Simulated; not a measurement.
# Li7Ti9Ga4: random occupations of a lattice

The task, for Li7Ti9Ga4: place the elements on a lattice in several ways and compare the relaxed cells.

All numbers below are computed with an electronic-structure code (DFT r2SCAN, scalar-relativistic, plane waves, PAW).

### Step 1. Starting point

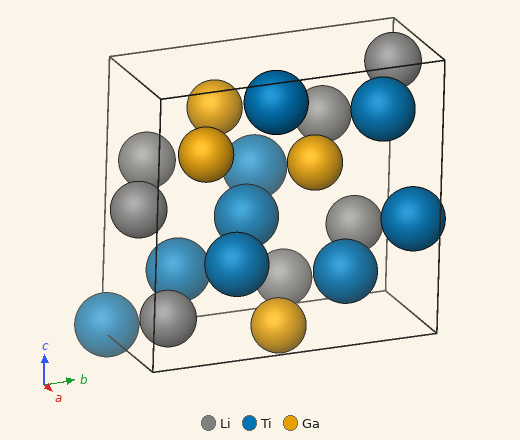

The starting structure, seen slightly off an axis (lithium grey, titanium blue, gallium amber). Each atom of the cell is drawn once.

The sites of an ideal bcc lattice, at a guessed lattice constant, take 9 Ti, 4 Ga, 7 Li (sublattices apart by semicolons), with a shake of 0.02 Å. Warren-Cowley parameters of the first shell (negative: unlike neighbours preferred): Ga-Li +0.02, Ga-Ti +0.10, Li-Ti +0.09. In a cell this small the draw can fall short of the order aimed at.

As a file:

```
CELL_PARAMETERS angstrom
-5.01941 5.01941 -1.67314
-5.01941 -1.67314 5.01941
1.67314 5.01941 5.01941
ATOMIC_POSITIONS crystal
Li 0.59896 0.09930 0.10058
Li 0.10235 0.59504 0.10312
Li 0.29614 0.80418 0.29932
Li 0.49510 0.00309 0.49700
Li 0.09965 0.10078 0.60149
Li 0.19902 0.69860 0.70142
Li 0.40145 0.90417 0.89867
Ti 0.99940 0.99467 0.99920
Ti 0.20018 0.20406 0.20100
Ti 0.69625 0.70289 0.20281
Ti 0.79922 0.29934 0.30172
Ti 0.39881 0.40266 0.40051
Ti 0.99675 0.50116 0.50450
Ti 0.89907 0.89935 0.39851
Ti 0.79741 0.80045 0.79856
Ti 0.89946 0.40292 0.89545
Ga 0.49735 0.50938 0.00119
Ga 0.60425 0.60102 0.60105
Ga 0.69573 0.19843 0.70180
Ga 0.29889 0.29732 0.79828
```

### Step 2. Relaxing on a coarse mesh

A cheap relaxation: coarse mesh, no symmetry, loose thresholds.

input.yaml reads:

```yaml
crystal:
  lattice:
    - [-5.01940791, 5.01940791, -1.67313597]
    - [-5.01940791, -1.67313597, 5.01940791]
    - [1.67313597, 5.01940791, 5.01940791]
  atoms:
    - { symbol: Li, position: [0.5989624157, 0.0992954377, 0.1005777763] }
    - { symbol: Li, position: [0.1023494596, 0.5950418986, 0.1031158268] }
    - { symbol: Li, position: [0.2961387556, 0.8041846635, 0.2993209321] }
    - { symbol: Li, position: [0.495104371, 0.0030890165, 0.4969976265] }
    - { symbol: Li, position: [0.0996485005, 0.1007823221, 0.6014932132] }
    - { symbol: Li, position: [0.1990167972, 0.6986038576, 0.7014193901] }
    - { symbol: Li, position: [0.4014494778, 0.9041684205, 0.8986709406] }
    - { symbol: Ti, position: [0.9994026121, 0.9946725069, 0.9992036094] }
    - { symbol: Ti, position: [0.20017922, 0.2040556176, 0.2010037633] }
    - { symbol: Ti, position: [0.6962457332, 0.7028929999, 0.2028071148] }
    - { symbol: Ti, position: [0.7992160525, 0.2993368921, 0.3017190095] }
    - { symbol: Ti, position: [0.3988063012, 0.4026642933, 0.4005114557] }
    - { symbol: Ti, position: [0.9967532699, 0.5011630217, 0.5045040202] }
    - { symbol: Ti, position: [0.8990746853, 0.8993453805, 0.398513879] }
    - { symbol: Ti, position: [0.7974075037, 0.8004486696, 0.7985618691] }
    - { symbol: Ti, position: [0.8994578143, 0.4029192902, 0.8954509069] }
    - { symbol: Ga, position: [0.497349144, 0.5093775058, 0.0011907191] }
    - { symbol: Ga, position: [0.6042476112, 0.6010178341, 0.6010506092] }
    - { symbol: Ga, position: [0.6957347123, 0.1984327823, 0.7018009344] }
    - { symbol: Ga, position: [0.2988887843, 0.2973166844, 0.7982791521] }
  symmetry: { detect: false }
basis:
  ecutwfc: 500
kpoints:
  mp_grid: { grid: [2, 2, 2], shift: [0.5, 0.5, 0.5] }
hamiltonian:
  xc: r2scan
scf:
  occupations: { method: gaussian, width: 0.1 }
  lower_state_search: "off"
output:
  forces: true
  stress: true
  eigenvalues: true
relax:
  adjacent_minimum: "off"
  f_tol: 0.04
  max_steps: 50
  cell: { stress_tol: 0.3 }
```

Started as:

```console
> dft run input.yaml --threads 4 --pin off --max-ram 9216MiB --backend cpu --events-out ev --progress --plain --runs-dir out
```

What it wrote (excerpt; [...] marks lines left out):

```text
Warning: RAYON_NUM_THREADS=4 ignored (pool sized by the plan → 4); use --threads N
[...]
Pseudopotentials: kind: paw
Pseudopotential: Li, paw, valence charge 3, recommended cutoff 500 eV (meta_gga), Li.paw
Pseudopotential: Ti, paw, valence charge 12, recommended cutoff 500 eV (meta_gga), Ti.paw
Pseudopotential: Ga, paw, valence charge 13, recommended cutoff 500 eV (meta_gga), Ga.paw
Functional definition: r2SCAN
[...]
Crystal: 20 atoms, lattice volume = 374.700 Å³
Basis set: ecut = 500 eV, 9545 PW (Γ), exchange–correlation on 216×216×216 points (64 copies of the dense FFT grid, shifted against one another)
Bands: 111, of which v1, the nominal top of the filled ones, is band 91 counted from 1 (90 counted from 0)
Symmetry: 1 space group operations
k-points: 4 of 8 (time reversal used)
[...]
SCF iter   1: F=-39131.127228 eV  HF=-39132.100079 eV  |F-HF|=9.73e-1  |Δ(HF+E_count)|=         —  Δρ=1.53e-2  dr2=1.32e0  dr2_τ=7.42e-2  ethr=1.77e-3  ⟨swp⟩=8.2  Hψ=1997  notcnv=0
[...]
relax step   1: F+E_penalty+E_count = -39132.15520600 eV  Δ(F+E_penalty+E_count) = +0.000e0 eV  max|allowed force component| = 1.380e0 eV/Å  Δτ_max = 0.0000 Å  P = -8.181 GPa  Ω = 374.700 Å³  (22 SCF iters, dr2 threshold 1.00e-7 eV, accepted)
Crystal: 20 atoms, lattice volume = 330.426 Å³
[...]
SCF iter   5: F=-39134.416004 eV  HF=-39134.498159 eV  |F-HF|=8.22e-2  |Δ(HF+E_count)|=   1.25e-1  Δρ=3.38e-3  dr2=9.77e-2  dr2_τ=5.84e-3  ethr=6.78e-4  ⟨swp⟩=2.0  Hψ=525  notcnv=0  defer=42
```

### Step 3. The output, continued: elements placed on the bcc lattice with like neighbours

Output, continued (excerpt; [...] marks lines left out):

```text
SCF iter   6: F=-39134.457924 eV  HF=-39134.494484 eV  |F-HF|=3.66e-2  |Δ(HF+E_count)|=   3.68e-3  Δρ=2.41e-3  dr2=4.36e-2  dr2_τ=1.84e-3  ethr=5.40e-5  ⟨swp⟩=1.8  Hψ=529  notcnv=0  defer=38
[...]
relax step   2: F+E_penalty+E_count = -39134.49376569 eV  Δ(F+E_penalty+E_count) = -2.339e0 eV  max|allowed force component| = 5.831e-1 eV/Å  Δτ_max = 0.1949 Å  P = -0.991 GPa  Ω = 330.426 Å³  energy of the carried Pulay correction = +1.936e-2 eV  (16 SCF iters, dr2 threshold 2.00e-6 eV, accepted)
[...]
relax step   4: F+E_penalty+E_count = -39135.53532115 eV  Δ(F+E_penalty+E_count) = -3.244e-1 eV  max|allowed force component| = 3.934e-1 eV/Å  Δτ_max = 0.1950 Å  P = +0.345 GPa  Ω = 324.325 Å³  energy of the carried Pulay correction = +2.222e-2 eV  (15 SCF iters, dr2 threshold 2.00e-6 eV, accepted)
[...]
relax step   9: F+E_penalty+E_count = -39135.78125909 eV  Δ(F+E_penalty+E_count) = -3.589e-3 eV  max|allowed force component| = 2.923e-2 eV/Å  Δτ_max = 0.0232 Å  P = -0.004 GPa  Ω = 325.900 Å³  energy of the carried Pulay correction = +2.147e-2 eV  (12 SCF iters, dr2 threshold 2.44e-7 eV, accepted)
[...]
relax step  10: F+E_penalty+E_count = -39135.76791306 eV  Δ(F+E_penalty+E_count) = +1.335e-2 eV  max|allowed force component| = 2.910e-2 eV/Å  Δτ_max = 0.0000 Å  P = -0.041 GPa  Ω = 325.900 Å³  stress off target by 1.25e-1 GPa  SCF on the basis re-selected at this cell (its energy is not [...]
SCF converged after 9 iterations
Free energy (F): -39135.767913 eV
[...]
E sigma→0 (E₀):  -39135.732544 eV
Entropy (-TS):   -0.070738 eV (-3.537 meV/atom)
Fermi energy:    9.188417 eV
[...]
--- Forces (eV/Å), atoms counted from 1 ---
  atom   1  Li    -0.01921536    -0.00327622     0.00372133
```

### Step 4. The log goes on: elements placed on the bcc lattice with like neighbours

Output, continued:

```text
  atom   2  Li    -0.00021005     0.00056552     0.00860351
  atom   3  Li     0.00608559     0.00927903     0.01723624
  atom   4  Li     0.01929068     0.00479164     0.01488003
  atom   5  Li    -0.00083258    -0.00247665    -0.01821391
  atom   6  Li    -0.01052568    -0.00380968     0.00195746
  atom   7  Li    -0.00671430     0.00018419    -0.02510405
  atom   8  Ti    -0.02242262    -0.00616488    -0.00029490
  atom   9  Ti    -0.01339826    -0.00415692    -0.02439451
  atom  10  Ti     0.00861640     0.00284095    -0.00703067
  atom  11  Ti     0.00582300    -0.00707489    -0.00823276
  atom  12  Ti     0.01383026     0.00983179     0.00743993
  atom  13  Ti     0.00124623     0.01756479     0.01216473
  atom  14  Ti     0.02662638     0.00467513     0.00336040
  atom  15  Ti     0.01204521     0.00938363    -0.02909909
  atom  16  Ti    -0.02731118    -0.02662605     0.02856868
  atom  17  Ga     0.00253573     0.00010591    -0.00577894
  atom  18  Ga    -0.01396389     0.00685469     0.00563926
  atom  19  Ga     0.01406754    -0.00841329     0.00554840
  atom  20  Ga     0.00435734    -0.00410025     0.00909037
  max |Σ_I F_I| component: 6.96e-5 eV/Å
--- Stress (GPa, compression-positive) ---
        0.014739       0.007734       0.076791
        0.007734      -0.120794      -0.012564
        0.076790      -0.012564      -0.017207
  P = ⅓ Tr σ = -0.0411 GPa (-0.411 kbar)
--- Band table (eV) ---
  k-point 0: bands = ["-49.9927", "-49.9723", "-49.9285", "-49.9215", "-49.9019", "-49.8388", "-49.7988", "-49.6863", "-49.6161", "-38.5525", "-38.1434", "-38.0951", "-37.9712", "-37.9119", "-37.7351", "-37.6709", "-25.5205", "-25.4171", "-25.3437", "-25.3190", "-25.2984", "-25.2792", "-25.2561", "-25.2194", "-25.2074", "-25.1876", "-25.1817", "-25.1407", "-25.1150", "-25.0948", "-25.0708", "-25.0563", "-25.0268", "-25.0091", "-24.9739", "-24.9436", "-24.9019", "-24.8714", "-24.8233", "-24.7881", "-24.7262", "-24.6941", "-24.5225", "-5.8267", "-5.7769", "-5.7692", "-5.7511", "-5.7342", "-5.6654", "-5.6399", "-5.6359", "-5.6294", "-5.6200", "-5.6184", "-5.5966", "-5.5915", "-5.5867", "-5.5802", "-5.5727", "-5.5636", "-5.5581", "-5.5505", "-5.5234", "0.6230", "2.2349", "2.8540", "3.3872", "5.0497", "5.6740", "6.0628", "6.2178", "6.4647", "6.7495", "6.8928", "7.1333", "7.4239", "7.7276", "7.8151", "7.8905", "8.0351", "8.0539", "8.1356", "8.3095", "8.4490", "8.5862", "8.6607", "8.7582", "8.8850", "8.9252", "9.0476", "9.1990", "9.4011", "9.4923", "9.5450", "9.6625", "9.7471", "9.9142", "10.0044", "10.1325", "10.2225", "10.4463", "10.4746", "10.6340", "10.7028", "10.7978", "11.0178", "11.0883", "11.1800", "11.2794", "11.3963", "11.5363"]
  k-point 1: bands = ["-49.9914", "-49.9726", "-49.9294", "-49.9224", "-49.9016", "-49.8393", "-49.7983", "-49.6848", "-49.6172", "-38.5525", "-38.1434", "-38.0951", "-37.9712", "-37.9119", "-37.7351", "-37.6709", "-25.5184", "-25.4096", "-25.3449", "-25.3167", "-25.2974", "-25.2831", "-25.2671", "-25.2316", "-25.2075", "-25.1863", "-25.1789", "-25.1528", "-25.1161", "-25.0923", "-25.0651", "-25.0407", "-25.0240", "-24.9931", "-24.9781", "-24.9607", "-24.8944", "-24.8722", "-24.8222", "-24.7952", "-24.7150", "-24.6991", "-24.5262", "-5.8267", "-5.7769", "-5.7693", "-5.7512", "-5.7341", "-5.6655", "-5.6398", "-5.6361", "-5.6293", "-5.6196", "-5.6183", "-5.5967", "-5.5916", "-5.5865", "-5.5802", "-5.5729", "-5.5648", "-5.5572", "-5.5505", "-5.5233", "0.6816", "2.1659", "2.7191", "3.3660", "5.2681", "5.5908", "6.1486", "6.3082", "6.5927", "6.8210", "7.1377", "7.3427", "7.4002", "7.4774", "7.6080", "7.8058", "7.9127", "8.0853", "8.1712", "8.3237", "8.3984", "8.4738", "8.5761", "8.7245", "8.8429", "8.9655", "9.0603", "9.1763", "9.2950", "9.3845", "9.5635", "9.7418", "9.8581", "9.9316", "10.0465", "10.1228", "10.2734", "10.3818", "10.5051", "10.5833", "10.7862", "10.8476", "10.9871", "11.0787", "11.1804", "11.3238", "11.4375", "11.5777"]
  k-point 2: bands = ["-49.9911", "-49.9733", "-49.9284", "-49.9223", "-49.9024", "-49.8391", "-49.7983", "-49.6848", "-49.6172", "-38.5525", "-38.1434", "-38.0951", "-37.9712", "-37.9119", "-37.7351", "-37.6709", "-25.5195", "-25.4075", "-25.3447", "-25.3180", "-25.3090", "-25.2836", "-25.2519", "-25.2281", "-25.2179", "-25.1896", "-25.1681", "-25.1437", "-25.1174", "-25.1002", "-25.0613", "-25.0454", "-25.0248", "-24.9963", "-24.9792", "-24.9624", "-24.8939", "-24.8702", "-24.8197", "-24.7954", "-24.7183", "-24.6966", "-24.5260", "-5.8267", "-5.7771", "-5.7691", "-5.7511", "-5.7342", "-5.6654", "-5.6399", "-5.6359", "-5.6293", "-5.6200", "-5.6183", "-5.5965", "-5.5916", "-5.5866", "-5.5804", "-5.5726", "-5.5635", "-5.5582", "-5.5505", "-5.5234", "0.6462", "2.2544", "2.8379", "3.2248", "5.0235", "5.8410", "6.0468", "6.3657", "6.5968", "6.7769", "7.1149", "7.2283", "7.3598", "7.5789", "7.7516", "7.8820", "7.9126", "8.0488", "8.1637", "8.2557", "8.3654", "8.4796", "8.6248", "8.7407", "8.8168", "8.9010", "9.0061", "9.1826", "9.3270", "9.3848", "9.5033", "9.7345", "9.8580", "9.9938", "10.0768", "10.1177", "10.2863", "10.4094", "10.5154", "10.6062", "10.7470", "10.8778", "10.9510", "11.1289", "11.2373", "11.3079", "11.4027", "11.5224"]
  k-point 3: bands = ["-49.9922", "-49.9732", "-49.9283", "-49.9207", "-49.9028", "-49.8386", "-49.7988", "-49.6863", "-49.6162", "-38.5525", "-38.1434", "-38.0951", "-37.9712", "-37.9119", "-37.7351", "-37.6709", "-25.5204", "-25.4156", "-25.3424", "-25.3165", "-25.3047", "-25.2798", "-25.2497", "-25.2250", "-25.2152", "-25.1833", "-25.1766", "-25.1391", "-25.1265", "-25.0937", "-25.0688", "-25.0470", "-25.0250", "-25.0104", "-24.9864", "-24.9388", "-24.8987", "-24.8695", "-24.8208", "-24.7902", "-24.7258", "-24.6966", "-24.5226", "-5.8267", "-5.7768", "-5.7692", "-5.7512", "-5.7342", "-5.6655", "-5.6399", "-5.6360", "-5.6296", "-5.6195", "-5.6182", "-5.5970", "-5.5913", "-5.5864", "-5.5803", "-5.5728", "-5.5641", "-5.5578", "-5.5505", "-5.5234", "0.6548", "2.1923", "2.8068", "3.3061", "5.3376", "5.6890", "6.1441", "6.2737", "6.3639", "6.5477", "7.1709", "7.3536", "7.4434", "7.4705", "7.6304", "7.7900", "7.9261", "8.0857", "8.1922", "8.3121", "8.4035", "8.5782", "8.6540", "8.7331", "8.8526", "8.9618", "9.0319", "9.2011", "9.3509", "9.4617", "9.5967", "9.7193", "9.8319", "9.9969", "10.0888", "10.1442", "10.2778", "10.3753", "10.5078", "10.5594", "10.7483", "10.8401", "10.8959", "11.0077", "11.1876", "11.2839", "11.4041", "11.5185"]
--- Relaxed structure (9 steps of the walk, 9 accepted, 1 SCFs on fresh bases) ---
  F+E_penalty+E_count = -39135.76791306 eV   max|allowed force component| = 2.910e-2 eV/Å   (the final SCF, on the basis selected at the relaxed cell)
  cell:  # Å, volume = 325.8995 Å³
    - [-4.59052596959432, 4.857862214827439, -1.8044909641192777]
    - [-4.475336656167031, -1.6294040554822338, 5.037555000456704]
    - [1.5185425813773377, 4.710048812859366, 5.0049309119159195]
  atoms:
    - { symbol: Li, position: [0.5470016771646686, 0.13157599896729025, 0.052452229220187135] }
    - { symbol: Li, position: [0.12213984172958589, 0.6463088660010701, 0.07262889248618812] }
    - { symbol: Li, position: [0.3138405669490849, 0.7974262273089516, 0.26053858408553304] }
    - { symbol: Li, position: [0.515237107368175, -0.04697450220792246, 0.4749153114097133] }
    - { symbol: Li, position: [0.12497317859783205, 0.09854222024507014, 0.6341836143829949] }
    - { symbol: Li, position: [0.23025977945686626, 0.68635258062914, 0.6887328864956894] }
    - { symbol: Li, position: [0.3978614473507821, 0.9390696993209102, 0.870899542357795] }
    - { symbol: Ti, position: [0.9530926408294, 1.0341103112288061, 1.0243363104105367] }
    - { symbol: Ti, position: [0.15601429978012726, 0.2513614996228688, 0.20445709718699423] }
    - { symbol: Ti, position: [0.7429290823660384, 0.6823371153093409, 0.2115196235597665] }
    - { symbol: Ti, position: [0.7615830571336438, 0.2586759463727255, 0.2861007273887456] }
    - { symbol: Ti, position: [0.39952139817720744, 0.39211681779201396, 0.4229968560333869] }
    - { symbol: Ti, position: [0.9868405998923682, 0.47348693613812737, 0.49399923323672496] }
    - { symbol: Ti, position: [0.9566966133841551, 0.9075167816246708, 0.4224610115725373] }
    - { symbol: Ti, position: [0.7883030148280399, 0.7735226026659516, 0.8025323588524295] }
    - { symbol: Ti, position: [0.8791555644740394, 0.42956066452492503, 0.9213716844533388] }
    - { symbol: Ga, position: [0.4905774161263309, 0.5278374072624584, 0.032862090697563295] }
    - { symbol: Ga, position: [0.6071549896376695, 0.5530177231656065, 0.6267500099113472] }
    - { symbol: Ga, position: [0.7419061538281653, 0.1614945930824052, 0.6867827037627515] }
    - { symbol: Ga, position: [0.2603447923258208, 0.32146960584559164, 0.8156719807957766] }
```

Run time: 4.9 min. Hardware: 4 threads of Arm Neoverse V2, shared host; peak memory 1.8 GiB.

Relaxation path:

| step | energy from step 1 (eV/cell) | largest force component (eV/Å) | pressure (GPa) | volume (Å³) |
| --- | --- | --- | --- | --- |
| 1 | 0.0000 | 1.3796 | -8.18 | 374.70 |
| 2 | -2.3386 | 0.5831 | -0.99 | 330.43 |
| 3 | -3.0557 | 0.5633 | 0.98 | 322.99 |
| 4 | -3.3801 | 0.3934 | 0.35 | 324.33 |
| 5 | -3.5138 | 0.2140 | -0.14 | 325.55 |
| 6 | -3.5769 | 0.1553 | -0.15 | 326.17 |
| 7 | -3.6127 | 0.1383 | 0.00 | 326.32 |
| 8 | -3.6225 | 0.0625 | -0.05 | 326.32 |
| 9 | -3.6261 | 0.0292 | 0.00 | 325.90 |
| 10 | -3.6127 | 0.0291 | -0.04 | 325.90 |

Step 1 is the start. Step 10 repeats the geometry before on a plane-wave basis chosen anew for that cell, so the energy can jump there without any move; the table keeps such jumps.

| input's cell | before | after | change |
| --- | --- | --- | --- |
| a (Å) | 7.293 | 6.923 | -5.1 % |
| b (Å) | 7.293 | 6.933 | -4.9 % |
| c (Å) | 7.293 | 7.038 | -3.5 % |
| α (°) | 80.92 | 77.28 | -3.63° |
| β (°) | 80.92 | 81.88 | +0.97° |
| γ (°) | 80.92 | 85.77 | +4.86° |
| volume (Å³/atom) | 18.74 | 16.29 | -13.0 % |

The atom that moved most is Li1, by 0.53 Å, apart from the change of the cell.

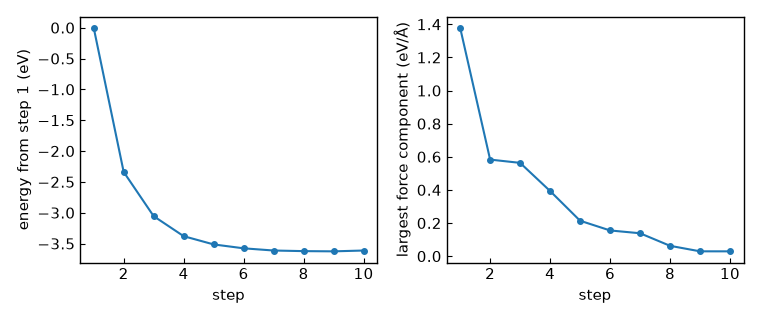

Energy and largest force along the relaxation.

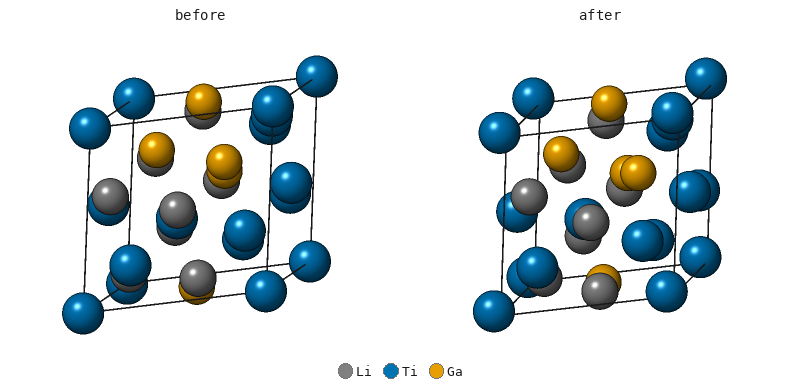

Before and after, at one scale, seen slightly off an axis. One cell is drawn; atoms on the faces stand again on the opposite ones.

[end of part 1 of 2]
